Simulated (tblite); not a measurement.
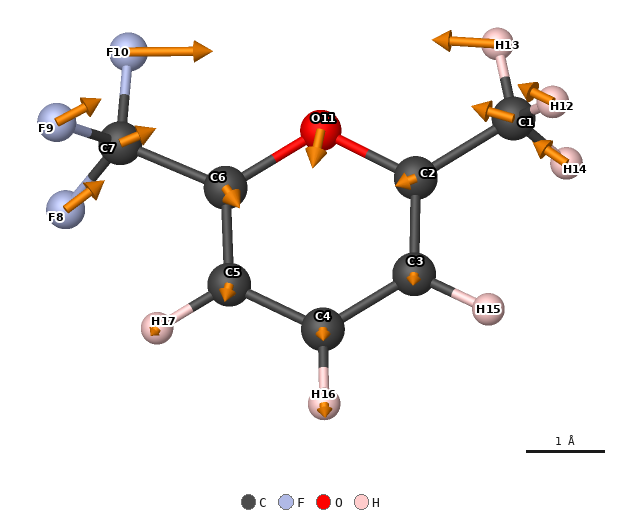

A relaxation of C7H6F3O (charge +1). The starting structure is drawn; orange arrows show the displacements, 3 times their true length. The two geometries are superimposed by the best rigid fit.

The picture is a ball-and-stick view, seen at a tilt.

The calculation used GFN2-xTB geometry optimisation, gas phase in tblite 0.8.0. 

Question: What happened in the run?

Answer: The energy falls by 75.3 kJ/mol in 36 geometry steps. The atom that moves furthest after the best rigid fit is F10 (0.37 Å). Largest moves by element: F 0.37 Å, H 0.29 Å, C 0.20 Å, O 0.18 Å. Near-neighbour distances that change, for instance: C6–O11 1.443 → 1.320 Å, C2–O11 1.429 → 1.317 Å, C7–F10 1.368 → 1.322 Å, C7–F9 1.365 → 1.331 Å. Bond angles that change, for instance: C7–C6–O11 121.4° → 114.6°, C4–C5–C6 121.9° → 117.3°, C2–O11–C6 117.8° → 122.1°.

Time and hardware: the GFN2-xTB geometry optimisation behind this (17 atoms in its input) took 0.27 s of wall time on one thread of Arm Neoverse V1, with a peak memory of 0.18 GiB. The host was shared with other jobs.
